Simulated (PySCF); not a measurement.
# Two runs on C2H4BFO3

System: C2H4BFO3.
Method of run A: GIAO PBE0/STO-3G NMR shielding, non-relativistic, gas phase (PySCF 2.14.0).

The geometry comes from this level: PBE0-D3(BJ)/def2-SVP. Text and figures count atoms from 1; the logs count them from 0 in places.

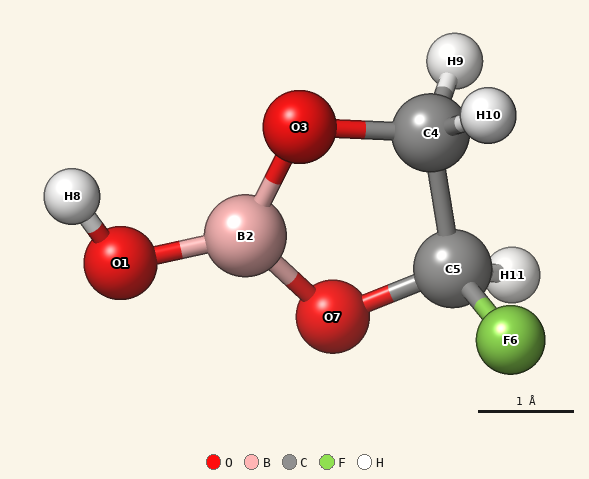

The structure (ball-and-stick view, seen at a tilt; atoms are numbered from 1 in the order of the input).

## Input file, run A
```
{"job": {"kind": "nmr", "xc": "PBE0", "basis": "STO-3G", "pop": true}, "charge": 0, "multiplicity": 1}
O      2.431280    -0.829902     0.059787
B      1.138019    -0.462023     0.045164
O      0.622814     0.637290     0.680904
C     -0.773164     0.621790     0.473151
C     -1.010493    -0.483064    -0.567937
F     -1.261308     0.072244    -1.790415
O      0.173934    -1.193708    -0.617999
H      2.973360    -0.228504     0.579469
H     -1.294065     0.408175     1.421300
H     -1.121748     1.590108     0.084312
H     -1.851582    -1.157812    -0.339208
```

The first line tells a small driver script what to run in PySCF; the rest is the geometry in Å.

Launched with:
```bash
OMP_NUM_THREADS=1 python <driver script> task.json out
```

Hardware: 1 CPU thread, shared host.

## Output (run A)
```
coarse grid: 10088 points
cycle   1  E = -422.7194147283  dE =  1.585e+00  |g| = 8.460e-01  |ddm| = 4.460e+00
cycle   2  E = -422.7184996669  dE =  9.151e-04  |g| = 9.195e-01  |ddm| = 2.186e+00
cycle   3  E = -422.9529457733  dE = -2.344e-01  |g| = 4.400e-02  |ddm| = 1.125e+00
cycle   4  E = -422.9534585945  dE = -5.128e-04  |g| = 2.407e-02  |ddm| = 9.816e-02
cycle   5  E = -422.9536350895  dE = -1.765e-04  |g| = 5.470e-03  |ddm| = 3.741e-02
cycle   6  E = -422.9536437702  dE = -8.681e-06  |g| = 1.145e-03  |ddm| = 7.982e-03
final grid: 100344 points
cycle   7  E = -422.9012146043  dE = -1.082e-05  |g| = 7.079e-03  |ddm| = 2.058e-02
cycle   8  E = -422.9012153553  dE = -7.510e-07  |g| = 6.946e-03  |ddm| = 1.662e-02
cycle   9  E = -422.9012291637  dE = -1.381e-05  |g| = 2.071e-04  |ddm| = 8.309e-03
cycle  10  E = -422.9012291787  dE = -1.501e-08  |g| = 5.704e-05  |ddm| = 3.783e-04
cycle  11  E = -422.9012291796  dE = -8.912e-10  |g| = 2.142e-05  |ddm| = 1.009e-04
converged SCF energy = -422.9012291796

GIAO shielding tensors (ppm)
atom      isotropic    diamagn.    paramagn.     s11        s22        s33       span
  0 O      324.853     375.915     -51.062    252.052    317.396    405.111    153.059
  1 B      110.833     205.925     -95.092    100.178    105.485    126.838     26.660
  2 O      312.066     377.857     -65.791    211.610    354.726    369.863    158.253
  3 C      174.658     248.638     -73.980    143.493    170.371    210.111     66.618
  4 C      147.937     250.878    -102.941    116.028    153.194    174.590     58.563
  5 F      401.650     454.352     -52.702    368.377    392.896    443.677     75.299
  6 O      308.547     377.749     -69.201    216.042    343.783    365.817    149.776
  7 H       30.502      28.840       1.662     25.510     27.428     38.569     13.059
  8 H       30.153      30.457      -0.304     25.924     27.339     37.196     11.271
  9 H       30.204      30.277      -0.073     26.043     27.962     36.608     10.565
 10 H       29.140      29.497      -0.357     25.911     26.380     35.128      9.216
```

The input of run B differs as follows (lines with − go, lines with + come):
```diff
-"basis": "STO-3G"
+"basis": "cc-pVDZ"
```

How does run B compare with run A?

The total energy of run B is 3638.8 kcal/mol lower, which measures the change of settings and not a stability. The HOMO goes from −5.08 to −8.62 eV. The LUMO goes from 5.69 to 1.66 eV. The dipole moment goes from 1.94 to 2.54 D. Of all shieldings, the largest change is that of O7, by −104.9 ppm. The SCF takes 12 iterations against 11. The basis functions go from 39 to 118.

## Output (run B)
```
coarse grid: 10088 points
cycle   1  E = -428.5062595810  dE =  1.347e+00  |g| = 1.025e+00  |ddm| = 6.480e+00
cycle   2  E = -428.3302353623  dE =  1.760e-01  |g| = 1.432e+00  |ddm| = 2.874e+00
cycle   3  E = -428.6931557675  dE = -3.629e-01  |g| = 6.410e-02  |ddm| = 1.675e+00
cycle   4  E = -428.6939303812  dE = -7.746e-04  |g| = 3.082e-02  |ddm| = 1.529e-01
cycle   5  E = -428.6941394792  dE = -2.091e-04  |g| = 7.572e-03  |ddm| = 5.605e-02
cycle   6  E = -428.6941481811  dE = -8.702e-06  |g| = 2.780e-03  |ddm| = 1.108e-02
final grid: 100344 points
cycle   7  E = -428.7000173311  dE = -3.369e-05  |g| = 9.528e-03  |ddm| = 4.996e-02
cycle   8  E = -428.7000010679  dE =  1.626e-05  |g| = 1.367e-02  |ddm| = 2.780e-02
cycle   9  E = -428.7000338880  dE = -3.282e-05  |g| = 5.701e-04  |ddm| = 1.597e-02
cycle  10  E = -428.7000339372  dE = -4.925e-08  |g| = 3.184e-04  |ddm| = 1.251e-03
cycle  11  E = -428.7000339553  dE = -1.808e-08  |g| = 6.626e-05  |ddm| = 4.095e-04
cycle  12  E = -428.7000339562  dE = -8.431e-10  |g| = 1.477e-05  |ddm| = 1.235e-04
converged SCF energy = -428.7000339562

GIAO shielding tensors (ppm)
atom      isotropic    diamagn.    paramagn.     s11        s22        s33       span
  0 O      278.067     376.428     -98.360    200.634    306.037    327.531    126.897
  1 B       93.511     211.622    -118.112     82.408     90.960    107.163     24.755
  2 O      257.363     387.418    -130.055    154.261    284.752    333.076    178.814
  3 C      125.573     249.803    -124.229     97.155    119.539    160.025     62.870
  4 C       89.217     247.559    -158.342     64.725     91.998    110.929     46.203
  5 F      317.959     471.774    -153.815    237.427    338.498    377.951    140.524
  6 O      203.678     386.834    -183.157    137.683    183.867    289.483    151.799
  7 H       28.589      31.020      -2.431     21.640     25.120     39.007     17.367
  8 H       27.389      30.467      -3.078     23.442     26.155     32.570      9.128
  9 H       27.406      30.433      -3.027     24.266     26.254     31.698      7.432
 10 H       25.574      29.557      -3.984     21.957     25.127     29.637      7.680
```

## The two runs side by side

```tsv
quantity	run A	run B
outcome	converged	converged
total energy (hartree)	−422.901229	−428.700034
HOMO (eV)	−5.08	−8.62
LUMO (eV)	5.69	1.66
dipole moment (D)	1.94	2.54
shielding of O1 (ppm)	324.9	278.1
shielding of B2 (ppm)	110.8	93.5
shielding of O3 (ppm)	312.1	257.4
shielding of C4 (ppm)	174.7	125.6
shielding of C5 (ppm)	147.9	89.2
shielding of F6 (ppm)	401.6	318.0
shielding of O7 (ppm)	308.5	203.7
SCF iterations	11	12
basis functions	39	118
wall time (shared host)	3.3 s	11 s
```

Hardware used for the timed runs behind this: one thread of Arm Neoverse V1. The machines were shared with other jobs.
